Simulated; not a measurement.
Single-point calculation, with input and output: C₂H₆Al₂O

The run: single-point calculation of C₂H₆Al₂O. Method and program: RKS wB97/def2-TZVPPP.

The geometry comes from this level: PBE0-D4/def2-TZVP.

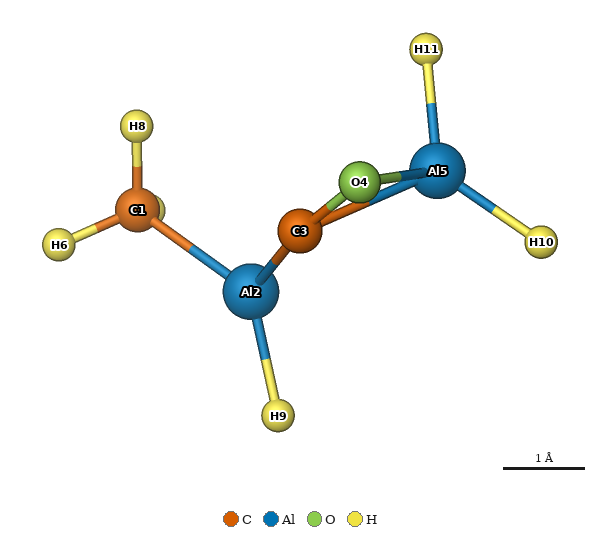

**Figure 1.** The input geometry (ball-and-stick view, seen at a tilt; atoms are numbered from 1 in the order of the input). Sticks mark near contacts. Bond lengths as drawn: Al–C 1.93 to 2.13 Å, Al–H 1.58 Å, Al–O 2.01 Å, C–H 1.09 Å and C–O 1.21 Å.

**Input**
```yaml
crystal:
  periodic: [false, false, false]
  atoms:
    - {symbol: C, position_ang: [-2.021743, -0.290948, 0.074072]}
    - {symbol: Al, position_ang: [-0.211069, -0.829431, 0.562954]}
    - {symbol: C, position_ang: [0.955768, 0.633105, 1.054352]}
    - {symbol: O, position_ang: [1.835273, 1.445022, 0.897938]}
    - {symbol: Al, position_ang: [1.852443, 0.495940, -0.877777]}
    - {symbol: H, position_ang: [-2.707159, -0.421161, 0.915747]}
    - {symbol: H, position_ang: [-2.393406, -0.902753, -0.752353]}
    - {symbol: H, position_ang: [-2.062101, 0.753975, -0.240549]}
    - {symbol: H, position_ang: [0.343977, -2.160796, 1.209590]}
    - {symbol: H, position_ang: [3.203408, -0.314583, -0.911321]}
    - {symbol: H, position_ang: [1.270008, 1.534828, -1.912054]}
basis:
  gaussian: {orbitals: def2-TZVPPP}
hamiltonian: {xc: {name: wB97}}
accuracy: high
output: {forces: true}
```

Run on 4 threads of Arm Neoverse V2, 23 GiB of memory available, shared host.

Launched with:
```bash
dft run in.yaml --threads 4 --pin off --events-out ev --progress --plain --max-ram 10444MiB
```

**Output**
```
Error: [file] can't be read: No such file or directory (os error 2)
```

**Outcome**

| quantity | value |
| --- | --- |
| outcome | refused by the program |

**Diagnosis**

A setting was made wrong on purpose: basis. The program refused the input: “[file] can't be read: No such file or directory (os error 2)”

Timing: the run behind this (11 atoms in its input) lasted 0.05 s of wall time on 4 threads of Arm Neoverse V2. The machine was shared, so the time is rough. The program was a development build.
